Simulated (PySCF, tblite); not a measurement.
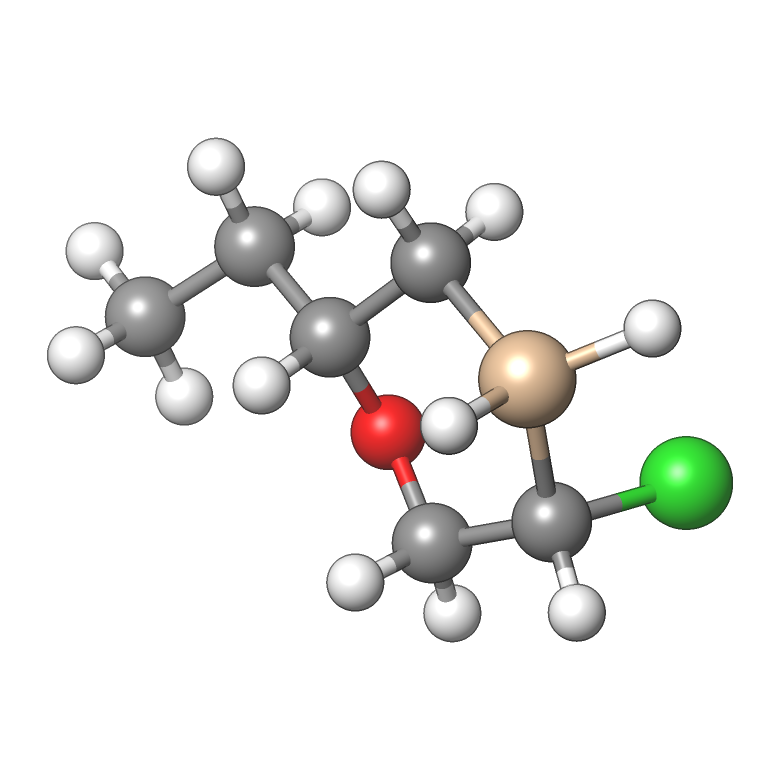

Rendered structure (ball-and-stick style). Every bond is drawn as one stick, whatever its order. Colours: carbon grey, silicon light orange, chlorine green, oxygen red, hydrogen white.

The computed structure is the end point of a GFN2-xTB optimisation. A GFN2-xTB frequency run at this geometry shows a minimum.

What is the molecular formula?

C₆H₁₃ClOSi, 22 atoms: 6 carbon, 13 hydrogen, 1 chlorine, 1 oxygen and 1 silicon.

Count the bonded pairs by element.

11 C–H, 4 C–C, 2 C–Si, 2 C–O, 2 Si–H, 1 C–Cl.

More results for the same structure follow; atom numbers are the same in all pictures, views and colours differ.

### Geometry

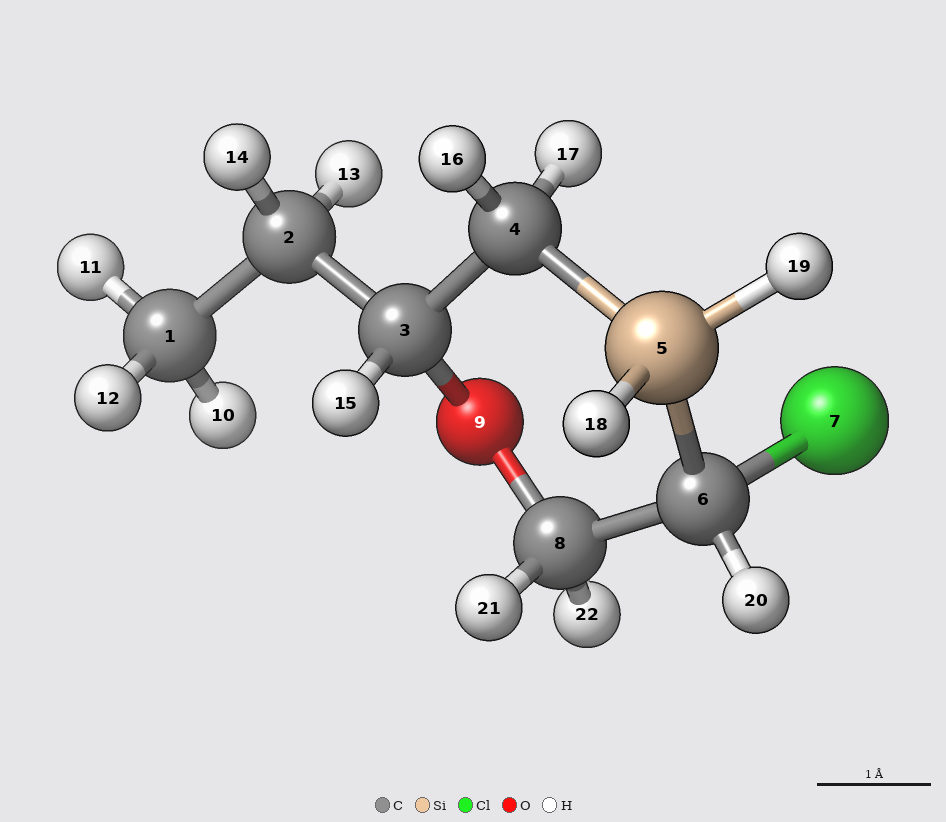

The atoms are numbered. A GFN2-xTB frequency run at this geometry shows a minimum.

How are the neighbours of atom 8 arranged?

C8 has 4 neighbours (C6 at 1.52, O9 at 1.40, H21 at 1.10, H22 at 1.09 Å); the arrangement is tetrahedral.

How are the neighbours of atom 3 arranged?

C3 has 4 neighbours (C2 at 1.53, C4 at 1.54, O9 at 1.42, H15 at 1.10 Å); the arrangement is tetrahedral.

What is the geometry at C6?

C6 has 4 neighbours (Si5 at 1.91, Cl7 at 1.79, C8 at 1.52, H20 at 1.09 Å); the arrangement is tetrahedral.

Describe the coordination of atom 1.

C1 has 4 neighbours (C2 at 1.52, H10 at 1.09, H11 at 1.09, H12 at 1.09 Å); the arrangement is tetrahedral.

What is the dihedral angle C3–C4–Si5–C6?

40° in size, that is gauche.

### Dipole moment

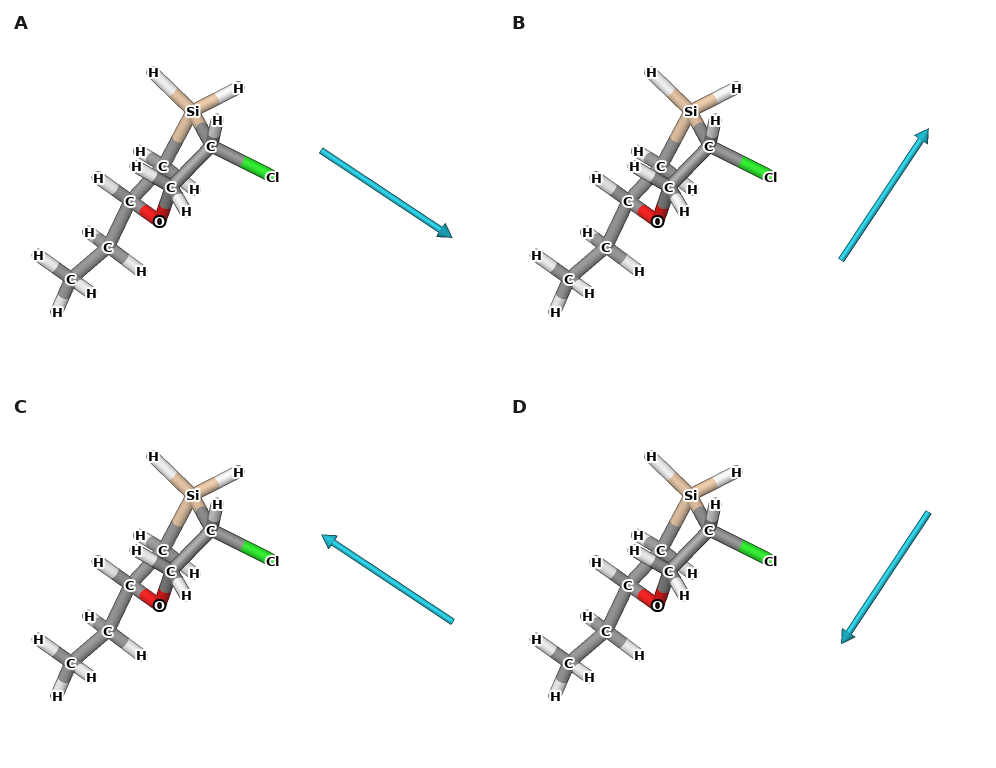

The same molecule four times, each with an arrow. A GFN2-xTB frequency run at this geometry shows a minimum. Properties computed with PBE0/pcSseg-1, gas phase (PySCF 2.14.0).

Which arrow points along the dipole moment, from the negative to the positive end?

C. The dipole moment is 2.60 D.

### Ring current

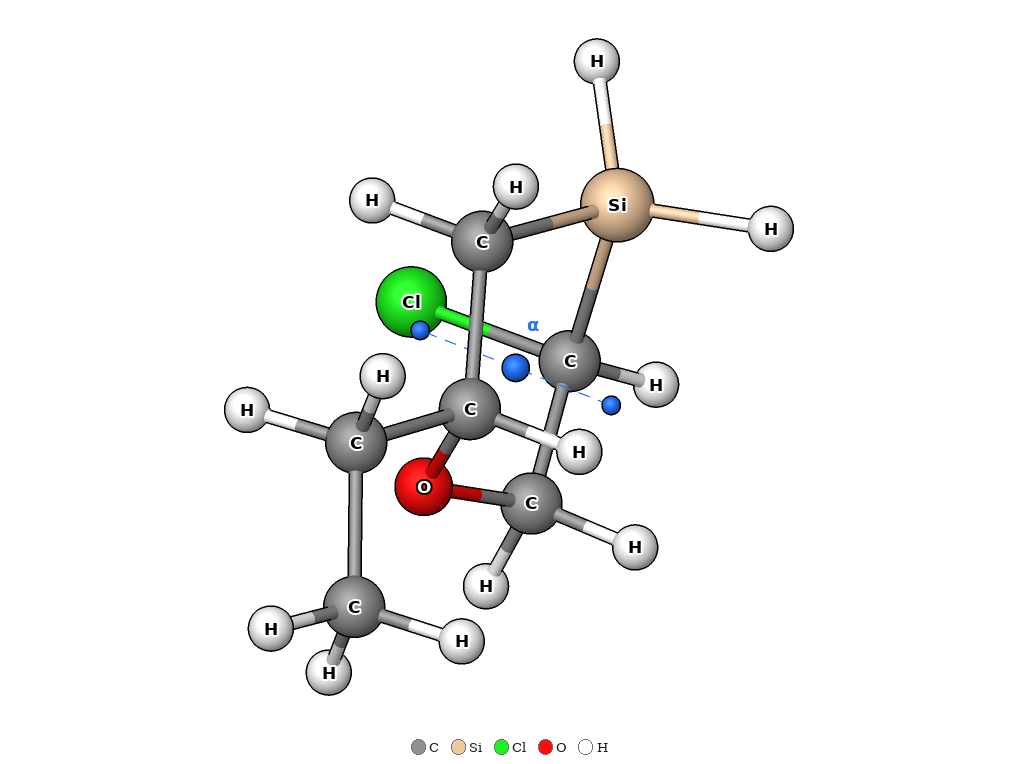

The small points mark where nucleus-independent chemical shifts (NICS) were computed: at the centre of each lettered ring and 1 Å above and below it. A GFN2-xTB frequency run at this geometry shows a minimum. Level of theory: GIAO PBE0/pcSseg-1 NMR shielding, non-relativistic, gas phase (PySCF 2.14.0).

Give NICS(0), NICS(1) and the out-of-plane component NICS(1)zz for each ring (means of the two sides).

| ring | members | NICS(0) | NICS(1) | NICS(1)zz |
| --- | --- | --- | --- | --- |
| α | C4OSi | −2.0 | −1.8 | 3.2 |

Values in ppm.

What do the values say about the ring currents?

Ring α: weak, as in a non-aromatic ring. NICS is one index among several.

### Quadrupole coupling

A GFN2-xTB frequency run at this geometry shows a minimum. Electric field gradients from the ground-state density, PBE0/pcSseg-1 (PySCF 2.14.0), non-relativistic apart from any core potentials.

Give the largest field-gradient component, the quadrupole coupling constant and the asymmetry for 35Cl at Cl7 (Q = −81.7 mb), 17O at O9 (Q = −25.6 mb).

```json
{"atom": "Cl7", "V_zz (a.u.)": "3.920", "e²qQ/h (MHz)": "−75.3", "η": "0.03"}
{"atom": "O9", "V_zz (a.u.)": "1.969", "e²qQ/h (MHz)": "−11.84", "η": "0.95"}
```

### NMR shielding

The questions are on isotropic NMR shieldings of the H atoms. A GFN2-xTB frequency run at this geometry shows a minimum. Level of theory: GIAO PBE0/pcSseg-1 NMR shielding, non-relativistic, gas phase (PySCF 2.14.0).

List the isotropic NMR shieldings of the H atoms.

| atom | σ (ppm) |
| --- | --- |
| H10 | 30.07 |
| H11 | 30.69 |
| H12 | 31.02 |
| H13 | 30.04 |
| H14 | 30.43 |
| H15 | 28.78 |
| H16 | 31.19 |
| H17 | 30.45 |
| H18 | 27.19 |
| H19 | 27.45 |
| H20 | 28.54 |
| H21 | 27.87 |
| H22 | 27.17 |

The geometry is semi-empirical. Around Si such bond lengths and angles can be off by a tenth of an ångström or more and by several degrees, and values that hang on the shape move with them.

Wall-clock with 22 atoms in the input: PBE0/pcSseg-1 NMR shielding in PySCF, 61 s, on one thread of Arm Neoverse V2. The hosts were shared with other jobs, which can slow a run.
